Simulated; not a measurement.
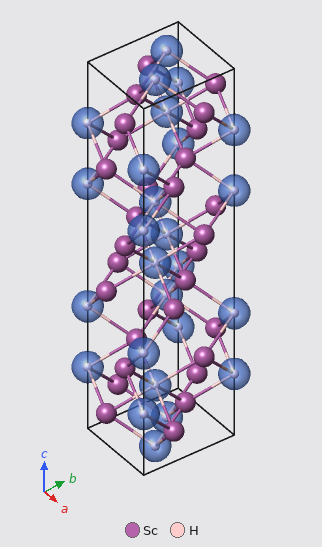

Sc₃H₂. Isosurface of the ELF at 0.9 (blue), seen at an oblique angle. Core shells and regions of very low density are left out. Sticks mark near contacts.

Space group R-3c; started from the corundum_167 prototype, which need not be the ambient phase.

These are results of an electronic-structure code, DFT PBE, scalar-relativistic, plane waves, PAW, not measurements.

```
Sc H
1.0
     5.77169    0.00000    0.00000
    -2.88584    4.99843    0.00000
     0.00000    0.00000   15.20075
Sc H
18 12
Direct
  0.99955 0.33333 0.08333
  0.66622 0.66667 0.41667
  0.33288 0.00000 0.75000
  0.66667 0.66622 0.08333
  0.33333 0.99955 0.41667
  0.00000 0.33288 0.75000
  0.33378 0.00045 0.08333
  0.00045 0.33378 0.41667
  0.66712 0.66712 0.75000
  0.66712 0.00000 0.25000
  0.33378 0.33333 0.58333
  0.00045 0.66667 0.91667
  0.00000 0.66712 0.25000
  0.66667 0.00045 0.58333
  0.33333 0.33378 0.91667
  0.33288 0.33288 0.25000
  0.99955 0.66622 0.58333
  0.66622 0.99955 0.91667
  0.66667 0.33333 0.16644
  0.33333 0.66667 0.49977
  0.00000 0.00000 0.83311
  0.66667 0.33333 0.00023
  0.33333 0.66667 0.33356
  0.00000 0.00000 0.66689
  0.00000 0.00000 0.16689
  0.66667 0.33333 0.50023
  0.33333 0.66667 0.83356
  0.00000 0.00000 0.33311
  0.66667 0.33333 0.66644
  0.33333 0.66667 0.99977
```

**Identify the bonds, lone pairs and shells in this picture.**

The ELF exceeds this value in twelve regions around hydrogen nuclei, counted in one cell of 30 atoms. Any copies at cell faces, edges or corners count once.

Values along some short contacts:
Sc–H (2.30 Å): the ELF climbs to about 1 towards the hydrogen.

Run time: the PBE cell relaxation behind this (10 atoms in its input) took 3.3 min on one thread of Intel Xeon 6975P-C (Granite Rapids), with a peak memory of 1.1 GiB. The command was `dft run input.yaml --threads 1 --pin off --max-ram 2560MiB --backend cpu --events-out ev --progress --plain --runs-dir out`. The host was shared with other jobs. The program was a development build.
